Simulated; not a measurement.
# A series of single points on Ta$_{2}$N

System: Ta$_{2}$N (slab, 3 atoms in the cell).
Method: DFT PBE+D3(BJ), scalar-relativistic, plane waves, PAW, PAW set soft_1, no spin polarisation.

The 7 runs differ only in the geometry, by a strain of the cell at fixed fractional positions. Against run 4, the strain is εxx = η and εyy = η.

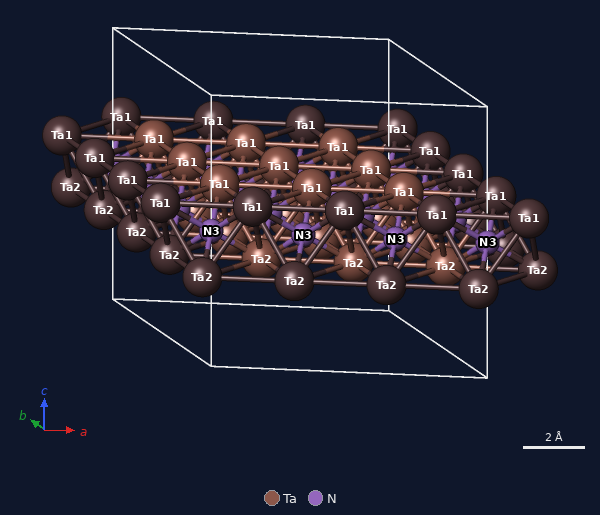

Figure 1. The structure of run 4 (ball-and-stick view of the 3 × 3 repeat of the cell, with the vacuum cut short, seen slightly off an axis; neighbours outside the cell are drawn fainter; atoms are numbered from 1 in the order of the input).

**Input of run 4**
```yaml
crystal:
  lattice:
    - [3.071, 0.0, 0.0]
    - [-1.5355, 2.659564015, 0.0]
    - [0.0, 0.0, 30.0]
  atoms:
    - { symbol: Ta, position: [0.3333333333, 0.6666666667, 0.5372333333] }
    - { symbol: Ta, position: [0.6666666667, 0.3333333333, 0.4627666667] }
    - { symbol: "N", position: [0.0, 0.0, 0.5] }
  periodic: [true, true, false]
basis:
  ecutwfc: 420
kpoints:
  mp_grid: { grid: [15, 15, 1] }
hamiltonian:
  xc: pbe
  pseudopotentials: { kind: paw, paw: { folder: soft_1 } }
  dispersion: d3bj
scf:
  occupations: { method: gaussian, width: 0.1 }
output:
  forces: true
  stress: true
  eigenvalues: true
```

Command:
```bash
dft run input.yaml --threads 1 --pin off --max-ram 3072MiB --backend cpu --events-out ev --progress --plain --runs-dir out
```

Lattice vectors (Å) and fractional positions of run 4:
```
   3.071000    0.000000    0.000000
  -1.535500    2.659564    0.000000
   0.000000    0.000000   30.000000
Ta  0.333333  0.666667  0.537233
Ta  0.666667  0.333333  0.462767
N   0.000000  0.000000  0.500000
```

Run 5 differs from it as follows:
```diff
-    - [3.071, 0.0, 0.0]
-    - [-1.5355, 2.659564015, 0.0]
+    - [3.112, 0.0, 0.0]
+    - [-1.556, 2.6950710566, 0.0]
```

**Results, with one run withheld**

```tsv
run	strain parameter η (%)	free energy per atom, from the lowest run given (meV)
1	−4.0052	181.99
2	−2.6701	92.74
3	−1.3351	33.13
4	0.0000	0.00
5	1.3351	?
6	2.6701	2.18
7	4.0052	32.72
```

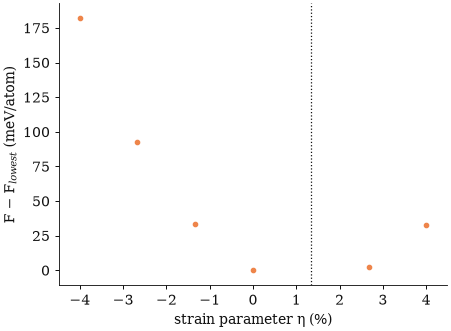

Figure 2. Free energy per atom of the runs given; the dotted line marks run 5.

Fit the runs given and predict run 5.

A cubic polynomial in the coordinate, fitted to the 6 runs given, misses them by at most 0.16 meV per atom. With x = η + 0.2225, it reads F = 3.6703 − 18.633 x + 6.8222 x² − 0.1876 x³ (meV per atom). At run 5 it gives −9.51 meV per atom, and the run itself gives −9.49. The fit has its minimum at η = 1.2302 %.

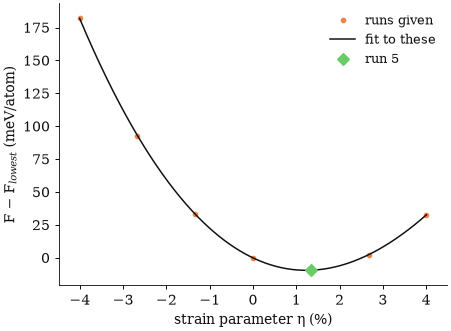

Figure 3. The fit and the withheld run.

**Output, shortened to warnings, some set-up lines, iterations and results (run 5)**
```
Basis set: ecut = 420 eV, 4901 PW (Γ), exchange–correlation on 48×48×432 points (8 copies of the dense FFT grid, shifted against one another)
Symmetry: 12 space group operations
k-points: 27 of 225
Initial density: superposition of atomic densities (neutral atoms: chi_scale 0, normalization atom)
[...]
SCF iter   1: F=—  HF=-20253.288119 eV  |F-HF|=—  |Δ(HF+E_count)|=         —  Δρ=5.02e-2  dr2=1.32e1  ethr=3.10e-3  ⟨swp⟩=11.5  Hψ=4269  notcnv=0
SCF iter   2: F=—  HF=-20250.735774 eV  |F-HF|=—  |Δ(HF+E_count)|=    2.55e0  Δρ=1.65e-2  dr2=9.84e-1  ethr=3.10e-3  ⟨swp⟩=5.3  Hψ=1875  notcnv=0  defer=9
SCF iter   3: F=—  HF=-20250.633207 eV  |F-HF|=—  |Δ(HF+E_count)|=   1.03e-1  Δρ=4.23e-3  dr2=9.16e-2  ethr=3.10e-3  ⟨swp⟩=3.5  Hψ=1363  notcnv=0  defer=9
SCF iter   4: F=—  HF=-20250.612824 eV  |F-HF|=—  |Δ(HF+E_count)|=   2.04e-2  Δρ=1.33e-3  dr2=4.73e-3  ethr=2.95e-4  ⟨swp⟩=3.7  Hψ=1476  notcnv=0  defer=10
SCF iter   5: F=—  HF=-20250.613271 eV  |F-HF|=—  |Δ(HF+E_count)|=   4.47e-4  Δρ=2.68e-4  dr2=2.17e-4  ethr=1.53e-5  ⟨swp⟩=3.3  Hψ=1084  notcnv=0  defer=10
SCF iter   6: F=—  HF=-20250.613427 eV  |F-HF|=—  |Δ(HF+E_count)|=   1.56e-4  Δρ=9.15e-5  dr2=2.52e-5  ethr=6.99e-7  ⟨swp⟩=3.9  Hψ=1218  notcnv=0  defer=10
SCF iter   7: F=—  HF=-20250.613450 eV  |F-HF|=—  |Δ(HF+E_count)|=   2.30e-5  Δρ=1.87e-5  dr2=1.07e-6  ethr=8.11e-8  ⟨swp⟩=4.1  Hψ=1253  notcnv=0  defer=10
SCF iter   8: F=-20250.613450 eV  HF=-20250.613450 eV  |F-HF|=1.38e-7  |Δ(HF+E_count)|=   5.76e-7  Δρ=3.70e-6  dr2=4.45e-8  ethr=3.23e-10  ⟨swp⟩=18.1  Hψ=4650  notcnv=0
SCF 1 converged in 8 iterations: F = -20250.613450 eV  dr2 = 4.45e-8
SCF converged after 8 iterations
Free energy (F): -20250.613450 eV
Harris-Foulkes:  -20250.613450 eV  (|F-HF|=1.38e-7)
Internal energy: -20250.605177 eV  (E = F + TS)
E sigma→0 (E₀):  -20250.609313 eV
Entropy (-TS):   -0.008274 eV (-2.758 meV/atom)
Fermi energy:    -4.810453 eV
--- Per-component energies (eV) ---
  E_band       = -931.505557
  E_kinetic    = 915.703403
  E_local      = -65525.707779  (includes V_loc(G=0)·N_el)
  E_nonlocal   = 13.205521
  E_hartree    = 32216.372175
  E_xc         = -700.625797
  E_vxc        = -540.911710  (∫ρ·V_xc dr)
  E_paw        = -16737.547519  (= ΣΔE_a)
  E_vpaw       = -226.503146  (= ΣTr[D̂ρ^β])
  E_aug_tail   = 0.001031  (compensation charges beyond the density's cutoff)
  E_ewald      = 29568.837414
  E_disp       = -0.843627  (pairwise vdW)
  E_smearing   = -0.008274  (= −TS)
  E_closure    = -0.000000  (closes the sum)
  Σ components = -20250.613450   (vs F -20250.613450, Δ=0.00e0)
--- Forces (eV/Å), atoms counted from 1 ---
  atom   1  Ta     0.00000000     0.00000000     0.94520406
  atom   2  Ta    -0.00000000    -0.00000000    -0.94520406
  atom   3  N     -0.00000000     0.00000000     0.00000000
  max |Σ_I F_I| component: 1.11e-16 eV/Å
--- 2D stress c σ (N/m, compression-positive) ---
       -0.322618       0.000000       0.000000
        0.000000      -0.322618       0.000000
        0.000000       0.000000       0.000000
  P = ½ c Tr σ = -0.3226 N/m
```

Notes: Spin–orbit coupling is left out, which matters for Ta. The cell holds an odd number of electrons but the run has no spin polarisation, so it comes out as a metal.

Run times: 7 timed runs behind this (PBE+D3(BJ) single point; inputs of 3 atoms) took 7.1 to 8.4 s of wall time each (median 7.4 s), on one thread of Arm Neoverse V2. The hosts were shared, and the program was a development build.
